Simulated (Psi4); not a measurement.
# C2H3O (SMILES C[C]=O) at U-wB97X-D/6-31G(d) (density fitting, Cartesian functions, sweep point 5)

Wanted: the energy of C2H3O. The job is set up through a Python script.

Program for the calculation: Psi4 1.11.

3 further runs of the same task are left out: 1 that didn't finish, 2 set aside as unsound or not needed.

**1. The molecule**

The species is C2H3O (6 atoms), meant as a doublet with charge 0. As SMILES, `C[C]=O`. Geometry: relaxed at PBE0-D4/def2-TZVP.

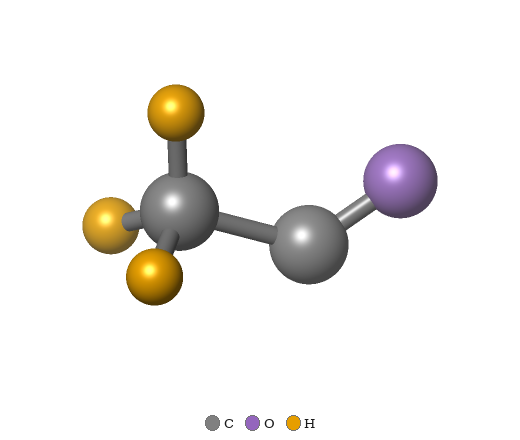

The structure, seen from a chosen angle (carbon grey, oxygen purple, hydrogen amber).

**2. A single-point energy at U-wB97X-D/6-31G(d) (density fitting, Cartesian functions, sweep point 5)**

The input, job.py:

```python
import psi4

psi4.set_memory(1600000000)
psi4.set_num_threads(1)
psi4.core.set_output_file('output.dat', False)

m = psi4.geometry("""
0 2
C     -0.150600     0.360900    -0.246200
C     -0.095300    -0.937800     0.496900
O      0.811800    -1.439800     1.050900
H     -0.929700     0.983800     0.196900
H      0.814100     0.875700    -0.222400
H     -0.450200     0.157100    -1.276100
symmetry c1
""")

psi4.set_options(dict(basis='6-31G*', reference='uks', scf_type='df', orbital_optimizer_package='ooo'))

e = psi4.energy("wb97x-d", molecule=m)
print(f'total energy {e:.8f} hartree = {e * 27.211386:.5f} eV')
for k, v in sorted(psi4.core.scalar_variables().items()):
    print(f'{k:45s} {v:18.10f}')
```

Launch:

```bash
$ python job.py
```

output.dat:

```text
[...]
  Running in c1 symmetry.
[...]
  Nuclear repulsion =   63.255822701475459
[...]
  Multiplicity = 2
[...]
  Nalpha       = 12
  Nbeta        = 11
[...]
    Number of basis functions: 51
[...]
   @DF-UKS iter   1:  -153.01655207715362   -1.53017e+02   9.76510e-03 ADIIS+DIIS
[...]
   @DF-UKS iter  10:  -153.12466351281842   -9.46602e-09   9.92882e-07 Converged
[...]
   @S^2 Observed:                7.526385177E-01
[...]
    Orbital Energies [Eh]
    ---------------------
    Alpha Occupied:
       1A    -19.311289     2A    -10.387051     3A    -10.324136
       4A     -1.190839     5A     -0.865201     6A     -0.636361
       7A     -0.558928     8A     -0.548233     9A     -0.546827
      10A     -0.472447    11A     -0.472329    12A     -0.267215
    Alpha Virtual:
      13A      0.064191    14A      0.192343    15A      0.228975
      16A      0.237458    17A      0.317891    18A      0.381969
      19A      0.612349    20A      0.615596    21A      0.632762
      22A      0.685088    23A      0.710485    24A      0.809755
      25A      0.842385    26A      0.927878    27A      0.938054
[...]
  @DF-UKS Final Energy:  -153.12547688920628
   => Energetics <=
    Nuclear Repulsion Energy =             63.2558227014754593
    One-Electron Energy =                -332.4256393216318770
    Two-Electron Energy =                 130.1851137219003078
    DFT Exchange-Correlation Energy =     -14.1399606145626056
    Empirical Dispersion Energy =          -0.0008133763875552
    VV10 Nonlocal Energy =                  0.0000000000000000
    Total Energy =                       -153.1254768892062827
[...]
 Multipole Moments:
 ------------------------------------------------------------------------------------
     Multipole            Electronic (a.u.)      Nuclear  (a.u.)        Total (a.u.)
 ------------------------------------------------------------------------------------
 L = 1.  Multiply by 2.5417464519 to convert [e a0] to [Debye]
 Dipole X            :          0.8142493           -1.1462802           -0.3320309
 Dipole Y            :         -2.9499894            3.7120173            0.7620279
 Dipole Z            :          1.8984625           -2.4270709           -0.5286084
 Magnitude           :                                                    0.9850675
[...]
```

On the terminal:

```text
total energy -153.12547689 hartree = -4166.75646 eV
CURRENT ENERGY                                   -153.1254768892
CURRENT REFERENCE ENERGY                         -153.1254768892
DFT FUNCTIONAL TOTAL ENERGY                      -153.1246635128
DFT TOTAL ENERGY                                 -153.1254768892
DFT VV10 ENERGY                                     0.0000000000
DFT XC ENERGY                                     -14.1399606146
DISPERSION CORRECTION ENERGY                       -0.0008133764
GRID ELECTRONS ALPHA                               11.9999997579
GRID ELECTRONS BETA                                11.0000004989
GRID ELECTRONS TOTAL                               23.0000002568
NUCLEAR REPULSION ENERGY                           63.2558227015
ONE-ELECTRON ENERGY                              -332.4256393216
SCF ITERATION ENERGY                             -153.1254768892
SCF ITERATIONS                                     10.0000000000
SCF TOTAL ENERGY                                 -153.1254768892
TWO-ELECTRON ENERGY                               130.1851137219
WB97X-D DISPERSION CORRECTION ENERGY               -0.0008133764
XC GRID RADIAL POINTS                              75.0000000000
XC GRID SPHERICAL POINTS                          302.0000000000
XC GRID TOTAL POINTS                           129046.0000000000
```

It took 4.2 s on 1 thread of Intel Xeon 6975P-C (Granite Rapids), shared host; peak memory 0.37 GiB.

**3. Summary of results**

At U-wB97X-D/6-31G* (density fitting, Cartesian functions, sweep point 5):

| quantity | value |
| --- | --- |
| total energy | -153.12548 Eh |
| dipole moment | 2.50 D |
| HOMO energy (highest over α and β) | -7.27 eV |
| LUMO energy (lowest over α and β) | 0.84 eV |
| dispersion energy | -2.14 kJ/mol |
| ⟨S²⟩ | 0.753 |
